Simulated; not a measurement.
**Run report: MoTe2, density-of-states calculation**

The run: density-of-states calculation of MoTe2 (disordered cell, 9 atoms in the cell). Method and program: DFT PBE+D3(BJ), scalar-relativistic, plane waves, PAW, no spin polarisation.

It belongs to a series of runs on one base structure; here: atoms packed at random at 1.25 times the crystal's volume, relaxed. Figures and captions count atoms from 1; the log counts them from 0 in places.

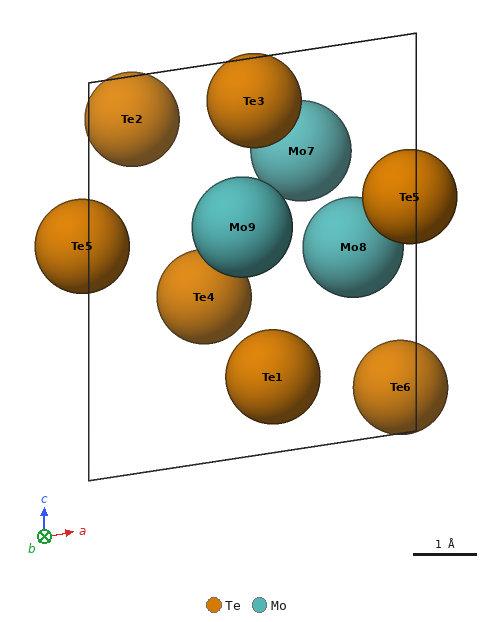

*The structure as given in the input (spheres-only view of the cell of the calculation, along the b axis; atoms are numbered from 1 in the order of the input). An atom can appear more than once, as a periodic image.*

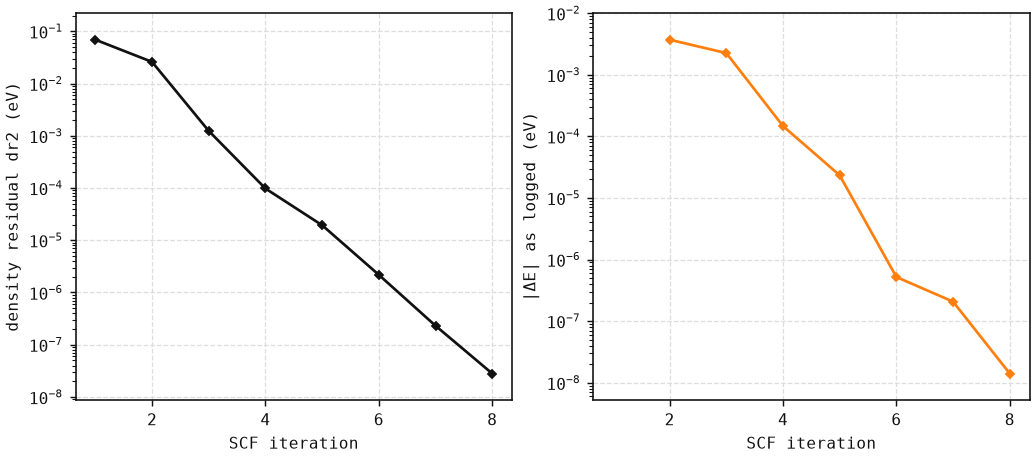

*Convergence of the self-consistent field: density residual dr2 and size of the energy change against the SCF iteration.*

The residual falls at every step.

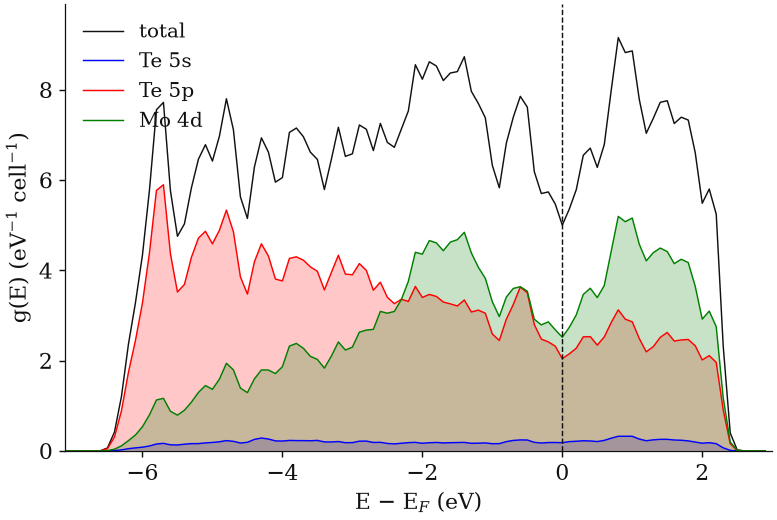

*Density of states (projected on Löwdin-orthogonalised atomic shells), with energies from the Fermi level.*

There are states at the Fermi level: a metal at this level of theory.

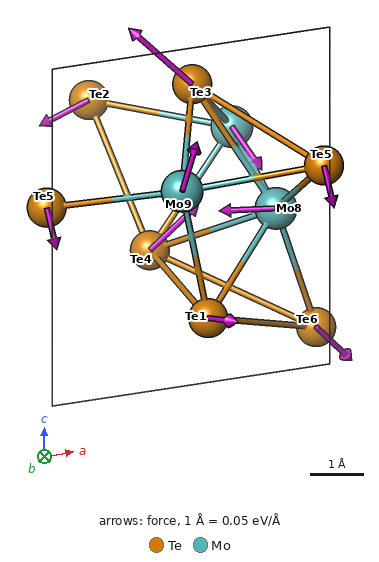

*Forces on the atoms as pink arrows (ball-and-stick view of the cell of the calculation, along the b axis; atoms are numbered from 1 in the order of the input).*

The largest act on Te3 (0.08 eV/Å); Te4 (0.07 eV/Å); Te6 (0.06 eV/Å); Mo9 (0.06 eV/Å), among others. The geometry is not a stationary point of this energy.

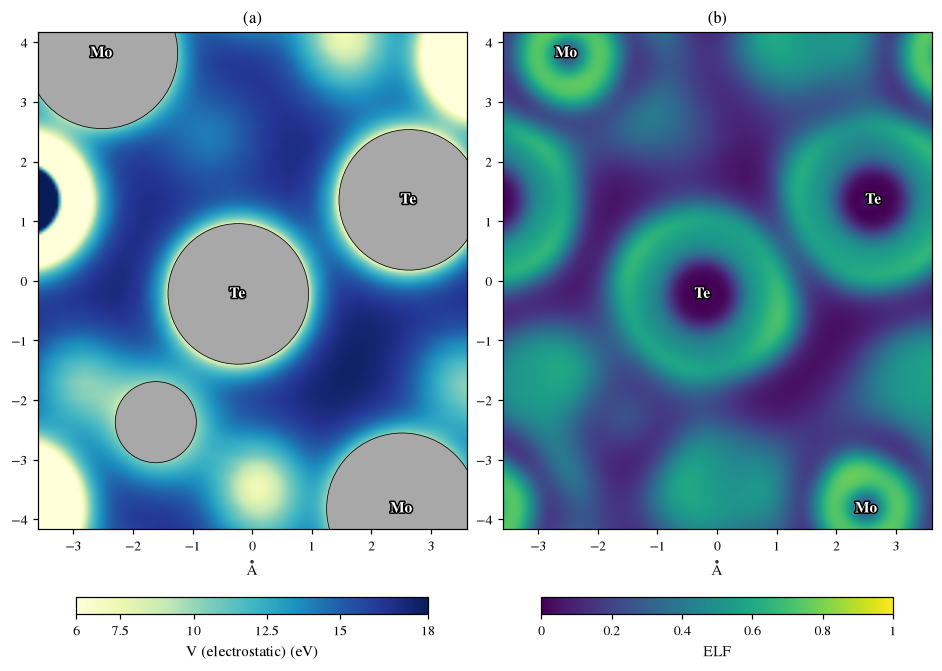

*(a) electrostatic potential (local pseudopotential plus Hartree) felt by an electron; (b) electron localisation function on the (101) plane of the calculation cell. Grey discs, where drawn, cover atomic cores.*

The strong features right at Mo lie inside the PAW spheres (semicore, d or f shells) and say nothing about bonding. Outside the cores the potential energy rises away from the atoms and is highest about 2.3 Å from the nearest atoms; outside the discs it spans about 11 eV, and its zero is arbitrary. In a PAW calculation such maps are meaningful between the atoms, not at the nuclei.

These pictures come from the run below.

Input file
```yaml
crystal:
  lattice:
    - [5.372132, -0.673814, 0.636959]
    - [-0.622881, 6.333951, -1.285133]
    - [0.632203, -1.395392, 6.760513]
  atoms:
    - { symbol: Te, position: [0.5620000573, 0.0725388508, 0.1909491244] }
    - { symbol: Te, position: [0.1318700384, 0.914209792, 0.8920430397] }
    - { symbol: Te, position: [0.5045532375, 0.4647934468, 0.8924518335] }
    - { symbol: Te, position: [0.3518537107, 0.5881932246, 0.4184679817] }
    - { symbol: Te, position: [0.9797173624, 0.1338452621, 0.5916777591] }
    - { symbol: Te, position: [0.9515535208, 0.5315792888, 0.1155788605] }
    - { symbol: Mo, position: [0.6475883117, 0.8159815822, 0.7483920836] }
    - { symbol: Mo, position: [0.8067170755, 0.4470611921, 0.485953973] }
    - { symbol: Mo, position: [0.4682722838, 0.0552045171, 0.5790646198] }
basis:
  ecutwfc: 420
kpoints:
  mp_grid: { grid: [6, 6, 5] }
hamiltonian:
  xc: pbe
  dispersion: d3bj
scf:
  occupations: { method: gaussian, width: 0.1 }
  n_extra_bands: 8
output:
  forces: true
  stress: true
  eigenvalues: true
  populations: true
  dos:
    method: { smearing: { sigma: 0.1, scheme: gaussian } }
    projected: true
    de: 0.02
  write_density: true
  write_potential: true
  elf: true
  volumetric_format: npy
```

Run as:
```bash
dft run input.yaml --threads 2 --pin off --max-ram 5120MiB --backend cpu --events-out ev --progress --plain --runs-dir out
```

What the program printed
```
scf.n_extra_bands = 8 over 69 filled bands (N_el = 138.0): the run solves 77 bands
Engine: dft, x86_64-unknown-linux-gnu
Pseudopotentials: kind: paw
Pseudopotential: Te, paw, valence charge 16, recommended cutoff 420 eV (normal), Te.paw
Pseudopotential: Mo, paw, valence charge 14, recommended cutoff 420 eV (normal), Mo.paw
Functional definition: PBE
  parameter kappa = 0.804
  parameter beta = 0.06672455060314922
  exchange = pbe_x(kappa = kappa, mu = beta*pi^2/3)
  correlation = pbe_c(beta = beta)
Crystal: 9 atoms, lattice volume = 216.118 Å³
Basis set: ecut = 420 eV, 4209 PW (Γ), exchange–correlation on 80×90×96 points (8 copies of the dense FFT grid, shifted against one another)
Bands: 77, of which v1, the nominal top of the filled ones, is band 69 counted from 1 (68 counted from 0)
Symmetry: 1 space group operations
Space group: P1 (ITA 1), of the structure as read, at distance tolerance 6.0e-5 Å
k-points: 92 of 180 (time reversal used)
Non-local potential: Te, projectors of the file, l = 0: 2, l = 1: 2, l = 2: 2, l = 3: 2
Non-local potential: Mo, projectors of the file, l = 0: 3, l = 1: 2, l = 2: 2, l = 3: 1
PAW form: soft (Blöchl's): semilocal exchange-correlation on the pseudo side does not see the compensation charge
PAW one-centre angular grid: Te, 590 points (default); XC on 64 Gauss nodes
PAW one-centre angular grid: Mo, 590 points (default); XC on 64 Gauss nodes
Initial density: superposition of atomic densities (neutral atoms: chi_scale 0, normalization atom), corrected by the library's trained network
Initial wavefunctions: pseudopotential atomic-orbital guess
Functional: x = pbe(κ = 0.804, μ = 0.2195149727645171), c = pbe(β = 0.06672455060314922)
SCF iter   1: F=—  HF=-56751.338645 eV  |F-HF|=—  |Δ(HF+E_count)|=         —  Δρ=5.85e-3  dr2=6.92e-2  ethr=1.77e-3  ⟨swp⟩=6.0  Hψ=25816  notcnv=0
preconditioner: auto → Kerker (q_TF=auto, 2.532 Å⁻¹)  [metal: Δε(μ)=0.008 eV  Ē_g=6.065 eV  σ=0.100 eV  W_gap=0.05  n_scr=58 (ndim 8)  ℏωp=18.6 eV  f_vac=0.001  D(μ)=4.75/eV (n_scr^D=26)]
SCF iter   2: F=—  HF=-56751.334934 eV  |F-HF|=—  |Δ(HF+E_count)|=   3.71e-3  Δρ=3.30e-3  dr2=2.60e-2  ethr=5.01e-5  ⟨swp⟩=2.0  Hψ=10732  notcnv=0
SCF iter   3: F=—  HF=-56751.332681 eV  |F-HF|=—  |Δ(HF+E_count)|=   2.25e-3  Δρ=4.83e-4  dr2=1.24e-3  ethr=1.89e-5  ⟨swp⟩=2.0  Hψ=8857  notcnv=0
SCF iter   4: F=—  HF=-56751.332534 eV  |F-HF|=—  |Δ(HF+E_count)|=   1.47e-4  Δρ=1.61e-4  dr2=9.80e-5  ethr=8.99e-7  ⟨swp⟩=2.0  Hψ=9363  notcnv=0
SCF iter   5: F=—  HF=-56751.332511 eV  |F-HF|=—  |Δ(HF+E_count)|=   2.33e-5  Δρ=6.32e-5  dr2=1.94e-5  ethr=7.10e-8  ⟨swp⟩=2.0  Hψ=10901  notcnv=0
SCF iter   6: F=—  HF=-56751.332511 eV  |F-HF|=—  |Δ(HF+E_count)|=   5.20e-7  Δρ=2.08e-5  dr2=2.18e-6  ethr=1.41e-8  ⟨swp⟩=2.0  Hψ=9002  notcnv=0
SCF iter   7: F=—  HF=-56751.332512 eV  |F-HF|=—  |Δ(HF+E_count)|=   2.07e-7  Δρ=6.57e-6  dr2=2.31e-7  ethr=1.58e-9  ⟨swp⟩=2.0  Hψ=9430  notcnv=0
SCF iter   8: F=-56751.332512 eV  HF=-56751.332512 eV  |F-HF|=9.52e-9  |Δ(HF+E_count)|=   1.41e-8  Δρ=2.31e-6  dr2=2.81e-8  ethr=7.25e-11  ⟨swp⟩=14.0  Hψ=51458  notcnv=0
SCF 1 converged in 8 iterations: F = -56751.332512 eV  dr2 = 2.81e-8
  greatest PAW one-centre occupation: 0.998 electrons in one spin orbital (limit 2), on the Mo atom at site 6 (counted from 0), in its partial waves of l = 0
SCF converged after 8 iterations
Free energy (F): -56751.332512 eV
Harris-Foulkes:  -56751.332512 eV  (|F-HF|=9.52e-9)
Internal energy: -56751.307730 eV  (E = F + TS)
E sigma→0 (E₀):  -56751.320121 eV
Entropy (-TS):   -0.024782 eV (-2.754 meV/atom)
Fermi energy:    13.599674 eV
--- Per-component energies (eV) ---
  E_band       = -1624.651149
  E_kinetic    = 2416.926437
  E_local      = -9745.646539  (includes V_loc(G=0)·N_el)
  E_nonlocal   = -1427.280836
  E_hartree    = 5581.538734
  E_xc         = -1298.687035
  E_vxc        = -1315.594210  (∫ρ·V_xc dr)
  E_paw        = -37581.389706  (= ΣΔE_a)
  E_vpaw       = -2716.136133  (= ΣTr[D̂ρ^β])
  E_aug_tail   = -0.000964  (compensation charges beyond the density's cutoff)
  E_ewald      = -14691.745126
  E_disp       = -5.022694  (pairwise vdW)
  E_smearing   = -0.024782  (= −TS)
  E_closure    = -0.000000  (closes the sum)
  Σ components = -56751.332512   (vs F -56751.332512, Δ=0.00e0)
--- Forces (eV/Å), atoms counted from 1 ---
  atom   1  Te     0.03100214    -0.02411330    -0.00063836
  atom   2  Te    -0.04941074    -0.00340787    -0.02183562
  atom   3  Te    -0.05557834    -0.01326807     0.06085700
  atom   4  Te     0.05017026     0.00466146     0.04176916
  atom   5  Te     0.00753085    -0.00971728    -0.04035728
  atom   6  Te     0.02833579     0.03528387    -0.04185904
  atom   7  Mo     0.02823857    -0.02451778    -0.03941291
  atom   8  Mo    -0.05467620    -0.00356304     0.00154102
  atom   9  Mo     0.01440644     0.03863705     0.03992917
  max |Σ_I F_I| component: 1.88e-5 eV/Å
--- Stress (GPa, compression-positive) ---
       -0.127036       0.000132       0.001779
        0.000132       0.004455      -0.080728
        0.001779      -0.080729       0.019561
  P = ⅓ Tr σ = -0.0343 GPa (-0.343 kbar)
--- Band table (eV; the first three rows and the last of 92) ---
  k-point 0: bands = ["-47.4872", "-47.3590", "-47.3159", "-23.9700", "-23.9582", "-23.9065", "-23.8945", "-23.8694", "-23.8299", "-23.8223", "-23.7992", "-23.7960", "-23.7911", "-23.7824", "-23.7778", "-23.7752", "-23.7643", "-23.7611", "-23.6584", "-23.6489", "-23.6258", "-23.6179", "-23.6106", "-23.5809", "-23.5648", "-23.5584", "-23.5344", "-23.5161", "-23.4982", "-23.4805", "-23.4260", "-23.3643", "-23.3592", "-21.9290", "-21.7277", "-21.6231", "-21.5840", "-21.4998", "-21.4911", "-21.3938", "-21.3008", "-21.0813", "-0.2094", "1.7750", "1.9476", "2.2089", "2.6560", "3.2517", "7.8420", "7.9049", "8.3160", "8.4714", "8.9507", "9.2183", "9.2698", "9.6246", "9.7574", "10.1938", "10.7257", "11.0977", "11.2518", "11.3868", "11.7669", "12.1686", "12.2563", "12.4560", "13.1981", "13.3294", "13.4101", "13.8592", "14.1765", "14.2963", "14.5350", "14.8329", "15.0201", "15.4096", "15.4872"]
  k-point 1: bands = ["-47.4872", "-47.3590", "-47.3159", "-23.9699", "-23.9582", "-23.9065", "-23.8945", "-23.8693", "-23.8299", "-23.8225", "-23.7992", "-23.7960", "-23.7911", "-23.7824", "-23.7778", "-23.7752", "-23.7643", "-23.7611", "-23.6583", "-23.6490", "-23.6258", "-23.6179", "-23.6106", "-23.5809", "-23.5648", "-23.5585", "-23.5343", "-23.5162", "-23.4982", "-23.4806", "-23.4260", "-23.3643", "-23.3592", "-21.9287", "-21.7291", "-21.6233", "-21.5841", "-21.4998", "-21.4907", "-21.3938", "-21.2994", "-21.0819", "-0.0861", "1.4978", "1.8593", "2.1970", "2.8091", "3.3102", "7.7096", "7.9330", "8.4096", "8.5962", "8.9233", "9.1636", "9.4688", "9.7032", "9.9768", "10.2506", "10.4648", "11.1301", "11.2364", "11.5023", "11.8417", "11.9793", "12.2226", "12.5222", "13.0215", "13.1413", "13.4706", "13.8469", "14.0019", "14.3782", "14.4492", "14.7817", "15.0793", "15.1763", "15.6065"]
  k-point 2: bands = ["-47.4872", "-47.3590", "-47.3159", "-23.9698", "-23.9583", "-23.9065", "-23.8944", "-23.8692", "-23.8299", "-23.8227", "-23.7992", "-23.7959", "-23.7911", "-23.7825", "-23.7779", "-23.7751", "-23.7642", "-23.7611", "-23.6580", "-23.6491", "-23.6258", "-23.6180", "-23.6106", "-23.5809", "-23.5645", "-23.5586", "-23.5343", "-23.5163", "-23.4982", "-23.4806", "-23.4260", "-23.3643", "-23.3592", "-21.9280", "-21.7313", "-21.6238", "-21.5843", "-21.4998", "-21.4901", "-21.3937", "-21.2972", "-21.0828", "0.2400", "0.9584", "1.7108", "2.3317", "2.8739", "3.4035", "7.6074", "7.9224", "8.4700", "8.7829", "8.8652", "9.3443", "9.4806", "9.8462", "10.2507", "10.4028", "10.6779", "11.0365", "11.2150", "11.5540", "11.7230", "11.9159", "12.1153", "12.3649", "12.6292", "12.9742", "13.4431", "13.7564", "13.9962", "14.3310", "14.4091", "14.6321", "14.9535", "15.2406", "15.5514"]
  k-point 91: bands = ["-47.4841", "-47.3695", "-47.3084", "-23.9707", "-23.9593", "-23.9065", "-23.8953", "-23.8694", "-23.8295", "-23.8244", "-23.8096", "-23.7978", "-23.7903", "-23.7837", "-23.7796", "-23.7747", "-23.7639", "-23.7614", "-23.6597", "-23.6486", "-23.6261", "-23.6180", "-23.6113", "-23.5805", "-23.5649", "-23.5589", "-23.5336", "-23.5162", "-23.4970", "-23.4799", "-23.4260", "-23.3642", "-23.3594", "-21.9300", "-21.7318", "-21.6349", "-21.5813", "-21.4858", "-21.4655", "-21.4138", "-21.2646", "-21.1033", "1.0926", "1.4417", "1.6963", "1.9412", "2.2265", "2.7910", "7.2247", "7.4640", "8.1084", "8.3308", "8.8747", "9.2695", "9.6245", "10.0316", "10.3199", "10.4539", "10.7778", "11.2404", "11.4957", "11.6479", "11.8331", "12.0810", "12.3227", "12.6781", "12.8688", "13.0483", "13.6182", "13.8973", "14.2040", "14.3976", "14.6338", "14.8649", "15.3153", "15.5966", "15.7584"]
--- Löwdin populations: 9 sites ---
  site symbol       q [e]
     0     Te     15.9000
     1     Te     15.8747
     2     Te     15.7497
     3     Te     15.8215
     4     Te     15.8271
     5     Te     16.0004
     6     Mo     14.0484
     7     Mo     14.0106
     8     Mo     14.1185
  spilling = 0.004704 (of n_electrons = 138.000000)
```

File populations.tsv
```
# site	symbol	l	j	q
# orbitals = lowdin
# n_electrons = 138.000000
# spilling = 0.004704
0	Te	0_5S	-	1.795669
0	Te	1_5P	-	4.106379
0	Te	2_4D	-	9.997924
1	Te	0_5S	-	1.853024
1	Te	1_5P	-	4.023096
1	Te	2_4D	-	9.998597
2	Te	0_5S	-	1.808135
2	Te	1_5P	-	3.943586
2	Te	2_4D	-	9.997955
3	Te	0_5S	-	1.807688
3	Te	1_5P	-	4.015588
3	Te	2_4D	-	9.998209
4	Te	0_5S	-	1.750111
4	Te	1_5P	-	4.079256
4	Te	2_4D	-	9.997779
5	Te	0_5S	-	1.890529
5	Te	1_5P	-	4.110860
5	Te	2_4D	-	9.998964
6	Mo	0_4S	-	1.967071
6	Mo	0_5S	-	0.613218
6	Mo	1_4P	-	5.989101
6	Mo	2_4D	-	5.479059
7	Mo	0_4S	-	1.970407
7	Mo	0_5S	-	0.604631
7	Mo	1_4P	-	5.988777
7	Mo	2_4D	-	5.446815
8	Mo	0_4S	-	1.969186
8	Mo	0_5S	-	0.578317
8	Mo	1_4P	-	5.991043
8	Mo	2_4D	-	5.579933
```

Summary

| quantity | value |
| --- | --- |
| outcome | converged |
| electrons treated | 138 |
| free energy | −56751.3325 eV |
| Fermi energy | 13.600 eV |
| gap on the k-point mesh | none (metallic) |
| pressure | −0.03 GPa |
| largest force (length of the vector) | 0.083 eV/Å |
| hardware | 2 threads of AMD EPYC (Zen 3), 189 GiB of memory available, shared host |
| wall time | 2.7 min (CPU time 5.3 min) |
| peak memory | 1.3 GiB |
